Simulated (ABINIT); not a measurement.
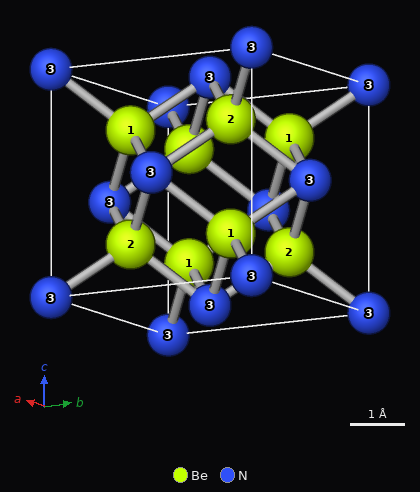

*The structure as given in the input (ball-and-stick view of the cell 4 times as large as that of the calculation, set on its symmetry axes, seen at an oblique angle; atoms are numbered from 1 in the order of the input). An atom can appear more than once, as a periodic image.*

Near neighbours in the periodic cell (some may lie outside the picture): Be has 4 N at 1.88 Å; N has 8 Be at 1.88 Å.

**Phonon calculation of Be$_{2}$N (part 1 of 2)**

Be$_{2}$N (3 atoms in the cell), computed with Kohn-Sham DFT of a periodic cell, LDA, PseudoDojo NC SR LDA v0.4.1 standard, no spin polarisation (ABINIT 10.8.3).

The structure was built on a prototype by a generator; it need not be a known phase.

**Input**
```
# Datasets
ndtset 2

# Pseudopotentials
pp_dirpath "./"
pseudos "Be.upf, N.upf"

# Structure
acell 3*1.0
rprim
     0.0000000000     4.0951612907     4.0951612907
     4.0951612907     0.0000000000     4.0951612907
     4.0951612907     4.0951612907     0.0000000000
ntypat 2
znucl 4 7
natom 3
typat 1 1 2
chkprim 0
chksymtnons 0
tolsym 1.0e-6
xred
            1/4            1/4            1/4
            3/4            3/4            3/4
            0.0            0.0            0.0

# Plane-wave basis
ecut 1197.300995 eV
ecutsm 0.5

# k points
ngkpt 6 6 6
nshiftk 4
shiftk
     0.5000000000     0.5000000000     0.5000000000
     0.5000000000     0.0000000000     0.0000000000
     0.0000000000     0.5000000000     0.0000000000
     0.0000000000     0.0000000000     0.5000000000

# Exchange and correlation
ixc 7

# Bands and occupations
nband 15
occopt 3
tsmear 0.05 eV

# SCF cycle
nstep 80

# Output
prteig 0
prtebands 0
prtwf 0
prtden 0
prtpot 0

# Dataset 1: ground state
kptopt1 1
tolvrs1 1.0e-15
prtwf1 1
tolwfr1 1.0e-14
nbdbuf1 4
nline1 6

# Dataset 2: response at q = 0 to atomic displacements
rfphon2 1
rfatpol2 1 3
rfdir2 1 1 1
getwfk2 1
kptopt2 2
nqpt2 1
qpt2 0.0 0.0 0.0
tolvrs2 1.0e-10
```

**File mrgddb.in**
```
merged_DDB
Be2N
2
runo_DS1_DDB
runo_DS2_DDB
```

**File anaddb.abi**
```
ddb_filepath "merged_DDB"
output_file "anaddb.abo"
outdata_prefix "ana"
asr 1
chneut 0
dipdip 0
dieflag 0
enunit 0
eivec 1
nph1l 1
qph1l 0.0 0.0 0.0 1.0
```

Launch command:
```bash
abinit run.abi > log 2>&1
mrgddb < mrgddb.in > mrgddb.log 2>&1
anaddb anaddb.abi > anaddb.log 2>&1
```

**Output**
```
.Version 10.8.3 of ABINIT
 DATASET    1 : space group Fm -3 m (#225); Bravais cF (face-center cubic)
================================================================================
 Values of the parameters that define the memory need for DATASET  1.
     intxc =       0    ionmov =       0      iscf =       7    lmnmax =       4
     lnmax =       4     mgfft =      36  mpssoang =       2    mqgrid =    3001
     natom =       3  nloc_mem =       1    nspden =       1   nspinor =       1
    nsppol =       1      nsym =      48    n1xccc =    2501    ntypat =       2
    occopt =       3   xclevel =       1
       mpw =        1931          nfft =       46656          nkpt =          28
================================================================================
================================================================================

 DATASET    2 : space group Fm -3 m (#225); Bravais cF (face-center cubic)
================================================================================
 Values of the parameters that define the memory need for DATASET  2 (RF).
     intxc =       0      iscf =       7    lmnmax =       4     lnmax =       4
     mgfft =      36  mpssoang =       2    mqgrid =    3001     natom =       3
  nloc_mem =       1    nspden =       1   nspinor =       1    nsppol =       1
      nsym =      48    n1xccc =    2501    ntypat =       2    occopt =       3
   xclevel =       1
      nfft =       46656          nkpt =         432
================================================================================
================================================================================

--------------------------------------------------------------------------------
------------- Echo of variables that govern the present computation ------------
--------------------------------------------------------------------------------
 -outvars: echo values of preprocessed input variables --------
            acell      1.0000000000E+00  1.0000000000E+00  1.0000000000E+00 Bohr
              amu      9.01218200E+00  1.40067400E+01
          chkprim           0
      chksymtnons           0
             ecut      4.40000000E+01 Hartree
           ecutsm      5.00000000E-01 Hartree
           getwfk1          0
           getwfk2          1
              ixc           7
           jdtset        1    2
                       outvar_i_n : Printing only first  50 k-points.
           kptopt1          1
           kptopt2          2
         kptrlatt        6   -6    6     -6    6    6     -6   -6    6
          kptrlen      4.91419355E+01
            natom           3
            nband1         15
            nband2         15
           nbdbuf1          4
           nbdbuf2          2
           ndtset           2
            ngfft          36      36      36
             nkpt1         28
             nkpt2        432
            nline1          6
            nline2          4
             nqpt1          0
             nqpt2          1
            nstep          80
             nsym          48
           ntypat           2
                       prtocc : prtvol=0, do not print more k-points.
           occopt           3
        optdriver1          0
        optdriver2          1
           prtden           0
        prtebands           0
           prteig           0
            prtwf1          1
            prtwf2          0
           rfphon1          0
           rfphon2          1
            rprim      0.0000000000E+00  4.0951612907E+00  4.0951612907E+00
                       4.0951612907E+00  0.0000000000E+00  4.0951612907E+00
                       4.0951612907E+00  4.0951612907E+00  0.0000000000E+00
           shiftk      5.00000000E-01  5.00000000E-01  5.00000000E-01
          spgroup         225
           tolsym      1.00000000E-06
           tolvrs1     1.00000000E-15
           tolvrs2     1.00000000E-10
           tolwfr1     1.00000000E-14
           tolwfr2     0.00000000E+00
           tsmear      1.83746611E-03 Hartree
            typat      1  1  2
                       outvars : Printing only first  50 k-points.
           xangst      1.0835330143E+00  1.0835330143E+00  1.0835330143E+00
                       3.2505990428E+00  3.2505990428E+00  3.2505990428E+00
                       0.0000000000E+00  0.0000000000E+00  0.0000000000E+00
            xcart      2.0475806454E+00  2.0475806454E+00  2.0475806454E+00
                       6.1427419361E+00  6.1427419361E+00  6.1427419361E+00
                       0.0000000000E+00  0.0000000000E+00  0.0000000000E+00
             xred      2.5000000000E-01  2.5000000000E-01  2.5000000000E-01
                       7.5000000000E-01  7.5000000000E-01  7.5000000000E-01
                       0.0000000000E+00  0.0000000000E+00  0.0000000000E+00
            znucl        4.00000    7.00000

================================================================================

 chkinp: Checking input parameters for consistency, jdtset=   1.

 chkinp: Checking input parameters for consistency, jdtset=   2.

================================================================================
== DATASET  1 ==================================================================

--- !DatasetInfo
iteration_state: {dtset: 1, }
dimensions: {natom: 3, nkpt: 28, mband: 15, nsppol: 1, nspinor: 1, nspden: 1, mpw: 1931, }
cutoff_energies: {ecut:  44.0, pawecutdg:  -1.0, }
electrons: {nelect:   1.30000000E+01, charge:   0.00000000E+00, occopt:   3.00000000E+00, tsmear:   1.83746611E-03, }
meta: {optdriver: 0, ionmov: 0, optcell: 0, iscf: 7, paral_kgb: 0, }
...

 Exchange-correlation functional for the present dataset will be:
  LDA: Perdew-Wang 92 LSD fit to Ceperley-Alder data - ixc=7
  J.P.Perdew and Y.Wang, PRB 45, 13244 (1992)

 Real(R)+Recip(G) space primitive vectors, cartesian coordinates (Bohr,Bohr^-1):
 R(1)=  0.0000000  4.0951613  4.0951613  G(1)= -0.1220953  0.1220953  0.1220953
 R(2)=  4.0951613  0.0000000  4.0951613  G(2)=  0.1220953 -0.1220953  0.1220953
 R(3)=  4.0951613  4.0951613  0.0000000  G(3)=  0.1220953  0.1220953 -0.1220953
 Unit cell volume ucvol=  1.3735454E+02 bohr^3
 Angles (23,13,12)=  6.00000000E+01  6.00000000E+01  6.00000000E+01 degrees

 getcut: wavevector=  0.0000  0.0000  0.0000  ngfft=  36  36  36
         ecut(hartree)=     44.000   => boxcut(ratio)=   2.08173

--- Pseudopotential description ------------------------------------------------
- pspini: atom type   1  psp file is ./Be.upf
   4.00000   4.00000  180309                  znucl, zion, pspdat
12 -1012 1 -1 1358                            pspcod,pspxc,lmax,lloc,mmax
     nproj     2     2

- pspini: atom type   2  psp file is ./N.upf
   7.00000   5.00000  180309                  znucl, zion, pspdat
12 -1012 1 -1 1058                            pspcod,pspxc,lmax,lloc,mmax
     nproj     2     2

   1.40290598E+02                                ecore*ucvol(ha*bohr**3)
--------------------------------------------------------------------------------

================================================================================

--- !BeginCycle
iteration_state: {dtset: 1, }
solver: {iscf: 7, nstep: 80, nline: 6, wfoptalg: 0, }
tolerances: {tolwfr: 1.00E-14, tolvrs: 1.00E-15, }
...

     iter   Etot(hartree)      deltaE(h)  residm     vres2
 ETOT  1  -37.941054148480    -3.794E+01 8.434E-02 2.729E+02
 ETOT  2  -37.959266369934    -1.821E-02 8.367E-06 2.828E+02
 ETOT  3  -38.018228862358    -5.896E-02 1.912E-03 1.227E+00
 ETOT  4  -38.018456528080    -2.277E-04 9.887E-06 1.123E-02
 ETOT  5  -38.018459117646    -2.590E-06 5.637E-08 8.542E-05
 ETOT  6  -38.018459132183    -1.454E-08 4.542E-10 2.079E-07
 ETOT  7  -38.018459132229    -4.672E-11 1.489E-12 1.306E-09
 ETOT  8  -38.018459132228     9.663E-13 9.931E-15 6.495E-12
 ETOT  9  -38.018459132229    -8.882E-13 9.186E-15 3.147E-13
 ETOT 10  -38.018459132229     7.319E-13 9.039E-15 2.520E-14
 ETOT 11  -38.018459132228     1.918E-13 9.069E-15 3.338E-16

 At SCF step   11  max residual=  9.07E-15 < tolwfr=  1.00E-14 AND vres2   =  3.34E-16 < tolvrs=  1.00E-15 =>converged.

 Cartesian components of stress tensor (hartree/bohr^3)
  sigma(1 1)=  6.45693767E-06  sigma(3 2)=  0.00000000E+00
  sigma(2 2)=  6.45693767E-06  sigma(3 1)=  0.00000000E+00
  sigma(3 3)=  6.45693767E-06  sigma(2 1)=  0.00000000E+00

--- !ResultsGS
iteration_state: {dtset: 1, }
comment   : Summary of ground state results
lattice_vectors:
- [  0.0000000,   4.0951613,   4.0951613, ]
- [  4.0951613,   0.0000000,   4.0951613, ]
- [  4.0951613,   4.0951613,   0.0000000, ]
lattice_lengths: [   5.79143,    5.79143,    5.79143, ]
lattice_angles: [ 60.000,  60.000,  60.000, ] # degrees, (23, 13, 12)
lattice_volume:   1.3735454E+02
convergence: {deltae:  1.918E-13, res2:  3.338E-16, residm:  9.069E-15, diffor: null, }
etotal    :  -3.80184591E+01
entropy   :   0.00000000E+00
fermie    :   4.07340686E-01
cartesian_stress_tensor: # hartree/bohr^3
- [  6.45693767E-06,   0.00000000E+00,   0.00000000E+00, ]
- [  0.00000000E+00,   6.45693767E-06,   0.00000000E+00, ]
- [  0.00000000E+00,   0.00000000E+00,   6.45693767E-06, ]
pressure_GPa:  -1.8997E-01
xred      :
- [  2.5000E-01,   2.5000E-01,   2.5000E-01, Be]
- [  7.5000E-01,   7.5000E-01,   7.5000E-01, Be]
- [  0.0000E+00,   0.0000E+00,   0.0000E+00,  N]
cartesian_forces: # hartree/bohr
- [ -0.00000000E+00,  -0.00000000E+00,  -0.00000000E+00, ]
- [ -0.00000000E+00,  -0.00000000E+00,  -0.00000000E+00, ]
- [ -0.00000000E+00,  -0.00000000E+00,  -0.00000000E+00, ]
force_length_stats: {min:   0.00000000E+00, max:   0.00000000E+00, mean:   0.00000000E+00, }
...

 Integrated electronic density in atomic spheres:
 ------------------------------------------------
 Atom  Sphere_radius  Integrated_density
    1        2.00000          3.36028545
    2        2.00000          3.36028545
    3        2.00000          5.29528833
================================================================================

 ----iterations are completed or convergence reached----

 Mean square residual over all n,k,spin=   36.196E-16; max=  90.692E-16
 reduced coordinates (array xred) for    3 atoms
       0.250000000000      0.250000000000      0.250000000000
       0.750000000000      0.750000000000      0.750000000000
       0.000000000000      0.000000000000      0.000000000000
 rms dE/dt=  0.0000E+00; max dE/dt=  0.0000E+00; dE/dt below (all hartree)
    1       0.000000000000      0.000000000000      0.000000000000
    2       0.000000000000      0.000000000000      0.000000000000
    3       0.000000000000      0.000000000000      0.000000000000
```

Cost: the LDA phonon run behind this took 4.1 min (wall time) on one thread of Arm Neoverse V1. The host was shared, so the time is rough.
